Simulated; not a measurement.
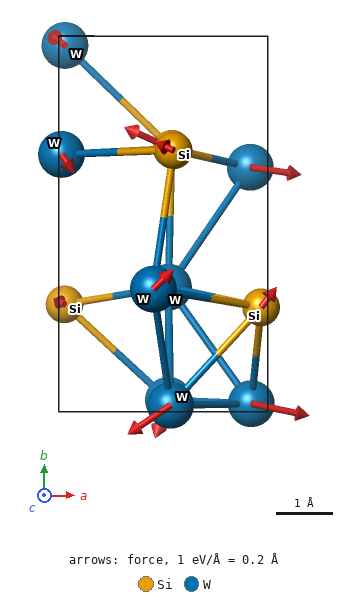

Starting geometry of crystalline SiW$_{2}$ (a generated structure, set up in P1) (coarse preliminary run) with the computed forces as red arrows. A ball-and-stick model of the cell of the calculation, seen along the c axis.

Computed with DFT PBE, scalar-relativistic, plane waves, PAW. Settings: plane-wave cutoff 420 eV; k-point mesh 6 × 4 × 4; occupations gaussian; smearing width 0.2 eV; no spin polarisation; cell and atoms relaxed; force threshold 0.025 eV/Å; at most 60 steps.

> Is this structure relaxed? If not, where do the atoms go?

It isn't relaxed: the largest force vector, on a W atom, is 5.48 eV/Å. The atoms end up moving mostly along the starting forces (cosine between the two patterns 0.87). The atom that moves furthest relative to the cell is a W atom (0.39 Å roughly along [3 −1 0]). Largest moves by element: W 0.39 Å, Si 0.23 Å. The volume changes by −2.3 %, with a 3.747 → 4.241 Å (+13.2 %), b 6.730 → 6.752 Å (+0.3 %), c 7.365 → 6.332 Å (−14.0 %), α 89.8° → 90.0°, β 91.5° → 90.0°, γ 90.1° → 90.0°. Some distances before and after: W–W 3.955 → 3.166 Å, W–W 3.908 → 3.166 Å, W–W 3.833 → 3.166 Å, W–W 2.569 → 3.196 Å. The space group (tolerance 0.01 Å) goes from P1 (No. 1) to Pmmn (No. 59). After 8 accepted moves (11 points after the start) the energy has fallen by 526 meV per atom. Largest force component: 5.3 eV/Å at the start, 0.0039 eV/Å at the end. The pressure goes from 13.65 to −0.01 GPa. The line search rejected the trial step at point 7 of the run, counted from 0. At 2 points the geometry stayed and the basis and grid were re-selected for the new cell (energy shift of 0.7 meV per atom at most each time). Cost: 6.9 min on 1 thread of Intel(R) Xeon(R) 6975P-C (Granite Rapids), on a shared host, peak memory 0.81 GiB.
